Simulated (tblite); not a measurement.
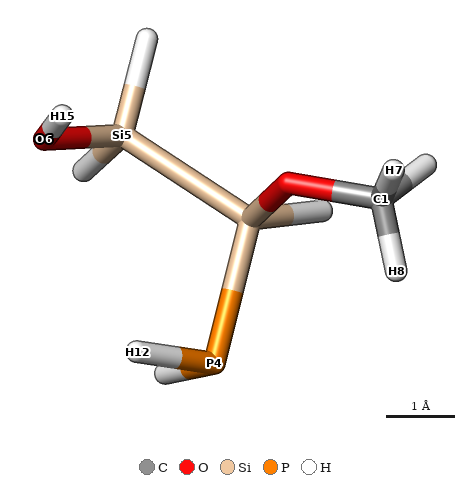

The input geometry (stick view, seen at a tilt; atoms are numbered from 1 in the order of the input).

CH$_{9}$O$_{2}$PSi$_{2}$: geometry relaxation (part 1 of 2)

CH$_{9}$O$_{2}$PSi$_{2}$, computed with GFN2-xTB geometry optimisation, gas phase (tblite 0.8.0).

### What the program printed
```
step      E/eV     max force
  0    -568.97261    1.204
  1    -569.05624    0.645
  2    -569.11120    0.472
  3    -569.12918    0.384
  4    -569.15068    0.490
  5    -569.16454    0.375
  6    -569.17757    0.245
  7    -569.18444    0.248
  8    -569.18979    0.213
  9    -569.19407    0.208
 10    -569.19835    0.192
 11    -569.20285    0.188
 12    -569.20744    0.242
 13    -569.21182    0.234
 14    -569.21580    0.153
 15    -569.21874    0.128
 16    -569.22077    0.106
 17    -569.22278    0.157
 18    -569.22546    0.212
 19    -569.22899    0.212
 20    -569.23242    0.134
 21    -569.23469    0.097
 22    -569.23637    0.096
 23    -569.23845    0.119
 24    -569.24145    0.149
 25    -569.24485    0.195
 26    -569.24774    0.174
 27    -569.24999    0.109
 28    -569.25187    0.109
 29    -569.25378    0.104
 30    -569.25565    0.099
 31    -569.25753    0.112
 32    -569.25989    0.116
 33    -569.26249    0.133
 34    -569.26448    0.134
 35    -569.26595    0.101
 36    -569.26709    0.069
 37    -569.26805    0.079
 38    -569.26898    0.066
 39    -569.26967    0.077
 40    -569.27046    0.078
 41    -569.27160    0.077
 42    -569.27293    0.079
 43    -569.27384    0.049
 44    -569.27420    0.038
 45    -569.27439    0.038
 46    -569.27462    0.044
 47    -569.27484    0.036
 48    -569.27500    0.028
 49    -569.27511    0.028
 50    -569.27525    0.031
 51    -569.27545    0.043
 52    -569.27565    0.039
 53    -569.27577    0.029
 54    -569.27583    0.027
 55    -569.27589    0.021
 56    -569.27596    0.022
 57    -569.27602    0.015
 58    -569.27605    0.013
 59    -569.27608    0.012
 60    -569.27612    0.024
 61    -569.27619    0.034
 62    -569.27627    0.031
 63    -569.27633    0.016
 64    -569.27635    0.014
 65    -569.27638    0.016
 66    -569.27641    0.020
 67    -569.27646    0.027
 68    -569.27651    0.021
 69    -569.27654    0.012
 70    -569.27657    0.014
 71    -569.27660    0.024
 72    -569.27666    0.028
 73    -569.27671    0.024
 74    -569.27675    0.014
 75    -569.27677    0.011
 76    -569.27679    0.020
 77    -569.27683    0.028
 78    -569.27688    0.026
 79    -569.27692    0.014
 80    -569.27695    0.015
 81    -569.27697    0.016
 82    -569.27701    0.025
 83    -569.27706    0.027
 84    -569.27711    0.017
 85    -569.27715    0.015
 86    -569.27718    0.015
 87    -569.27722    0.022
 88    -569.27726    0.023
 89    -569.27731    0.018
 90    -569.27736    0.019
 91    -569.27741    0.018
 92    -569.27748    0.023
 93    -569.27757    0.023
 94    -569.27764    0.020
 95    -569.27770    0.015
 96    -569.27773    0.014
 97    -569.27776    0.015
 98    -569.27777    0.010
 99    -569.27779    0.007
100    -569.27779    0.006
101    -569.27780    0.008
102    -569.27781    0.010
103    -569.27781    0.008
104    -569.27782    0.008
105    -569.27783    0.010
106    -569.27785    0.011
107    -569.27787    0.015
108    -569.27789    0.014
109    -569.27791    0.010
110    -569.27793    0.011
111    -569.27796    0.012
112    -569.27800    0.014
113    -569.27805    0.017
114    -569.27810    0.019
115    -569.27815    0.018
116    -569.27819    0.015
117    -569.27822    0.015
118    -569.27824    0.015
119    -569.27826    0.015
120    -569.27829    0.020
121    -569.27834    0.024
122    -569.27840    0.024
123    -569.27845    0.014
124    -569.27847    0.008
125    -569.27847    0.007
126    -569.27848    0.008
127    -569.27849    0.009
128    -569.27850    0.007
129    -569.27851    0.006
130    -569.27851    0.008
131    -569.27853    0.010
132    -569.27854    0.014
133    -569.27856    0.016
134    -569.27859    0.014
135    -569.27862    0.017
136    -569.27866    0.018
137    -569.27869    0.017
138    -569.27873    0.017
139    -569.27878    0.016
140    -569.27884    0.019
141    -569.27893    0.035
142    -569.27907    0.050
143    -569.27923    0.053
144    -569.27941    0.041
145    -569.27954    0.063
146    -569.27983    0.072
147    -569.28013    0.064
148    -569.28018    0.146
149    -569.28079    0.049
150    -569.28110    0.037
151    -569.28134    0.080
152    -569.28156    0.055
153    -569.28197    0.031
154    -569.28235    0.039
155    -569.28278    0.055
156    -569.28349    0.049
157    -569.28332    0.138
158    -569.28411    0.058
159    -569.28277    0.172
160    -569.28419    0.062
161    -569.28378    0.132
162    -569.28450    0.025
163    -569.28462    0.029
164    -569.28483    0.058
165    -569.28505    0.044
166    -569.28558    0.027
167    -569.28579    0.032
168    -569.28595    0.046
169    -569.28614    0.051
170    -569.28646    0.053
171    -569.28665    0.042
172    -569.28680    0.026
173    -569.28695    0.041
174    -569.28717    0.044
175    -569.28755    0.032
176    -569.28780    0.046
177    -569.28807    0.061
178    -569.28835    0.064
179    -569.28845    0.129
180    -569.28893    0.047
181    -569.28925    0.044
182    -569.28983    0.052
183    -569.29014    0.041
184    -569.29048    0.036
185    -569.29077    0.042
186    -569.29088    0.029
187    -569.29103    0.027
188    -569.29120    0.058
189    -569.29130    0.035
190    -569.29140    0.028
191    -569.29161    0.025
192    -569.29169    0.023
193    -569.29178    0.020
194    -569.29184    0.018
195    -569.29188    0.018
196    -569.29192    0.016
197    -569.29195    0.021
198    -569.29198    0.016
199    -569.29203    0.019
200    -569.29209    0.018
201    -569.29215    0.015
202    -569.29218    0.012
203    -569.29221    0.010
204    -569.29223    0.010
205    -569.29224    0.015
206    -569.29227    0.014
207    -569.29229    0.022
208    -569.29232    0.014
209    -569.29235    0.017
210    -569.29238    0.010
211    -569.29240    0.010
212    -569.29242    0.010
213    -569.29244    0.009
214    -569.29246    0.011
215    -569.29249    0.012
216    -569.29252    0.013
217    -569.29256    0.027
218    -569.29264    0.026
219    -569.29269    0.066
220    -569.29290    0.038
221    -569.29311    0.076
222    -569.29368    0.096
223    -569.29515    0.104
224    -569.27698    0.642
225    -569.29612    0.174
226    -569.29633    0.160
227    -569.29806    0.047
228    -569.28095    0.965
229    -569.29899    0.038
230    -569.29970    0.050
231    -569.30055    0.280
232    -569.30166    0.085
233    -569.30238    0.086
234    -569.30290    0.298
235    -569.30473    0.053
236    -569.30570    0.056
237    -569.30393    0.517
238    -569.30814    0.148
239    -569.30912    0.067
240    -569.30562    0.544
241    -569.31022    0.061
242    -569.31066    0.046
243    -569.31112    0.123
244    -569.31139    0.040
245    -569.31155    0.052
246    -569.31176    0.079
247    -569.31190    0.073
248    -569.31215    0.048
249    -569.31239    0.034
250    -569.31271    0.048
251    -569.31301    0.073
252    -569.31335    0.075
253    -569.31366    0.053
254    -569.31392    0.049
255    -569.31418    0.056
256    -569.31447    0.098
257    -569.31489    0.080
258    -569.31545    0.068
259    -569.31638    0.077
260    -569.31689    0.070
261    -569.31740    0.062
262    -569.31741    0.126
263    -569.31788    0.051
264    -569.31807    0.034
265    -569.31834    0.030
266    -569.31858    0.056
267    -569.31873    0.055
268    -569.31918    0.039
269    -569.31946    0.046
270    -569.31982    0.055
271    -569.32026    0.059
272    -569.32067    0.076
273    -569.32058    0.118
274    -569.32148    0.044
275    -569.32179    0.041
276    -569.32217    0.055
277    -569.32238    0.040
278    -569.32257    0.043
279    -569.32268    0.028
280    -569.32276    0.025
281    -569.32284    0.019
282    -569.32296    0.023
283    -569.32307    0.022
284    -569.32319    0.025
285    -569.32334    0.029
286    -569.32353    0.031
287    -569.32375    0.036
288    -569.32396    0.041
289    -569.32415    0.029
290    -569.32429    0.050
291    -569.32442    0.033
292    -569.32452    0.027
293    -569.32464    0.029
294    -569.32472    0.027
295    -569.32485    0.021
296    -569.32492    0.020
297    -569.32497    0.018
298    -569.32501    0.026
299    -569.32507    0.025
300    -569.32514    0.015
301    -569.32517    0.014
302    -569.32520    0.011
303    -569.32522    0.010
304    -569.32524    0.009
305    -569.32526    0.010
306    -569.32528    0.014
307    -569.32530    0.013
308    -569.32532    0.016
309    -569.32534    0.016
310    -569.32536    0.014
311    -569.32538    0.017
312    -569.32540    0.014
313    -569.32542    0.009
314    -569.32544    0.010
315    -569.32546    0.019
316    -569.32548    0.018
317    -569.32551    0.012
318    -569.32555    0.012
319    -569.32556    0.014
320    -569.32562    0.020
321    -569.32566    0.015
322    -569.32568    0.017
323    -569.32571    0.015
324    -569.32572    0.010
325    -569.32574    0.011
326    -569.32576    0.013
327    -569.32578    0.015
328    -569.32581    0.015
329    -569.32584    0.014
330    -569.32588    0.013
331    -569.32591    0.012
332    -569.32593    0.014
333    -569.32593    0.017
334    -569.32596    0.010
335    -569.32597    0.010
336    -569.32598    0.006
337    -569.32600    0.011
338    -569.32602    0.015
339    -569.32605    0.013
340    -569.32606    0.012
341    -569.32607    0.012
342    -569.32608    0.009
343    -569.32610    0.009
344    -569.32613    0.005
345    -569.32614    0.009
346    -569.32615    0.009
347    -569.32616    0.007
348    -569.32617    0.008
349    -569.32619    0.007
350    -569.32620    0.008
351    -569.32622    0.013
352    -569.32624    0.018
353    -569.32627    0.017
354    -569.32633    0.018
355    -569.32638    0.018
356    -569.32640    0.013
357    -569.32643    0.017
358    -569.32646    0.015
359    -569.32650    0.015
360    -569.32654    0.009
361    -569.32655    0.016
362    -569.32657    0.011
363    -569.32658    0.010
364    -569.32659    0.014
365    -569.32660    0.009
366    -569.32661    0.009
367    -569.32662    0.010
368    -569.32662    0.008
369    -569.32663    0.008
370    -569.32664    0.010
371    -569.32665    0.010
372    -569.32666    0.010
373    -569.32667    0.011
374    -569.32668    0.008
375    -569.32669    0.010
376    -569.32670    0.009
377    -569.32671    0.011
378    -569.32673    0.014
379    -569.32674    0.016
380    -569.32676    0.015
381    -569.32678    0.017
382    -569.32681    0.014
383    -569.32685    0.016
384    -569.32690    0.021
385    -569.32696    0.036
386    -569.32700    0.041
387    -569.32710    0.037
388    -569.32717    0.031
389    -569.32728    0.016
390    -569.32739    0.047
391    -569.32752    0.023
392    -569.32779    0.036
393    -569.32800    0.089
394    -569.32806    0.042
395    -569.32823    0.074
396    -569.32841    0.052
397    -569.32861    0.059
398    -569.32893    0.108
399    -569.32893    0.050
400    -569.32940    0.058
401    -569.32962    0.055
402    -569.33000    0.062
403    -569.33033    0.042
404    -569.32854    0.223
405    -569.33080    0.033
406    -569.33103    0.029
407    -569.32832    0.280
408    -569.33134    0.021
409    -569.33153    0.022
410    -569.32773    0.322
411    -569.33179    0.020
412    -569.33197    0.020
413    -569.32841    0.314
414    -569.33223    0.019
415    -569.33241    0.023
416    -569.32882    0.321
417    -569.33267    0.024
418    -569.33287    0.028
419    -569.32930    0.304
420    -569.33317    0.032
421    -569.33338    0.035
422    -569.33005    0.367
423    -569.33376    0.040
424    -569.33401    0.043
425    -569.33060    0.303
426    -569.33447    0.049
427    -569.33476    0.046
428    -569.33340    0.312
429    -569.33539    0.045
430    -569.33571    0.043
431    -569.33555    0.155
432    -569.33641    0.059
433    -569.33667    0.048
434    -569.33728    0.108
435    -569.33770    0.043
436    -569.33809    0.038
437    -569.33856    0.067
438    -569.33899    0.038
439    -569.33961    0.042
440    -569.34015    0.091
441    -569.34035    0.084
442    -569.34077    0.086
443    -569.34124    0.046
444    -569.34166    0.034
445    -569.34186    0.032
446    -569.34209    0.046
447    -569.34236    0.057
448    -569.34265    0.054
449    -569.34287    0.032
450    -569.34299    0.038
451    -569.34307    0.030
452    -569.34317    0.021
453    -569.34327    0.024
454    -569.34332    0.029
455    -569.34338    0.020
456    -569.34344    0.015
457    -569.34349    0.018
458    -569.34353    0.021
459    -569.34358    0.016
460    -569.34361    0.013
461    -569.34363    0.012
462    -569.34365    0.011
463    -569.34367    0.010
464    -569.34369    0.012
465    -569.34371    0.009
466    -569.34373    0.011
467    -569.34374    0.012
468    -569.34375    0.012
469    -569.34376    0.007
470    -569.34377    0.007
471    -569.34378    0.009
472    -569.34380    0.009
473    -569.34382    0.010
474    -569.34385    0.013
475    -569.34387    0.012
476    -569.34389    0.010
477    -569.34390    0.008
478    -569.34392    0.008
479    -569.34393    0.005
480    -569.34394    0.005
481    -569.34395    0.007
482    -569.34396    0.006
483    -569.34396    0.006
484    -569.34397    0.006
485    -569.34398    0.005
486    -569.34398    0.005
487    -569.34399    0.005
488    -569.34399    0.005
489    -569.34399    0.004
490    -569.34400    0.002
```

### Trajectory as extended XYZ (Å, eV, eV/Å), 12 frames, from step=0 to step=490
```
15
Properties=species:S:1:pos:R:3:forces:R:3 step=0 energy=-568.97261
C     2.6052   -0.2470    0.1889   -0.3910   0.5350   0.4190
O     1.2840    0.2518    0.4344    0.6900  -0.6160  -0.7700
Si    0.0417   -0.2906   -0.5121   -0.5600   0.9920   0.0820
P    -0.6549   -2.2243    0.3108   -0.4750  -0.8600   0.4310
Si   -1.7096    1.2754   -0.4731    0.3510   0.1860   0.2060
O    -2.1948    1.5930    1.0782    0.8400   0.2090  -0.2280
H     3.2799    0.2240    0.9042   -0.0900   0.0660   0.0720
H     2.6567   -1.3249    0.3333   -0.1300  -0.0340  -0.1100
H     2.9378    0.0228   -0.8166   -0.1520  -0.1240   0.0550
H     0.5220   -0.5103   -1.8946    0.0280  -0.0920   0.1470
H    -1.8623   -2.3310   -0.4161    0.4630   0.2360   0.3240
H    -1.2677   -1.7188    1.4885    0.1760  -0.0840  -0.6340
H    -1.2618    2.5584   -1.0716   -0.2120  -0.1820   0.0780
H    -2.8689    0.7639   -1.2483    0.2520   0.1980   0.4780
H    -1.5117    1.9656    1.6724   -0.7890  -0.4300  -0.5510
15
Properties=species:S:1:pos:R:3:forces:R:3 step=44 energy=-569.27420
C     2.4899   -0.2110    0.2344    0.0020   0.0100  -0.0160
O     1.2352    0.3674    0.0250    0.0140  -0.0050  -0.0180
Si   -0.0879   -0.3095   -0.6527    0.0010   0.0090   0.0080
P    -0.4036   -2.3191    0.3369    0.0000   0.0090   0.0050
Si   -1.6174    1.4084   -0.4777   -0.0070   0.0010  -0.0140
O    -2.0987    1.6761    1.0530    0.0120   0.0100  -0.0060
H     2.9899    0.3351    1.0359   -0.0210  -0.0250   0.0190
H     2.3947   -1.2652    0.5095   -0.0080   0.0270   0.0160
H     3.0936   -0.1376   -0.6730   -0.0230  -0.0130  -0.0260
H     0.1827   -0.7127   -2.0504    0.0340   0.0100   0.0100
H    -1.5531   -2.6083   -0.3717   -0.0010  -0.0080   0.0020
H    -1.1248   -1.8338    1.4159    0.0020  -0.0030  -0.0030
H    -1.1329    2.6652   -1.0592    0.0180   0.0090   0.0040
H    -2.8943    1.0649   -1.0929   -0.0220  -0.0200   0.0070
H    -1.4777    1.8880    1.7450    0.0000  -0.0120   0.0110
```

Cost: the GFN2-xTB geometry optimisation behind this (15 atoms in its input) took 2.9 s of wall time on one thread of Intel Xeon 6975P-C. The host was shared, so the time is rough.
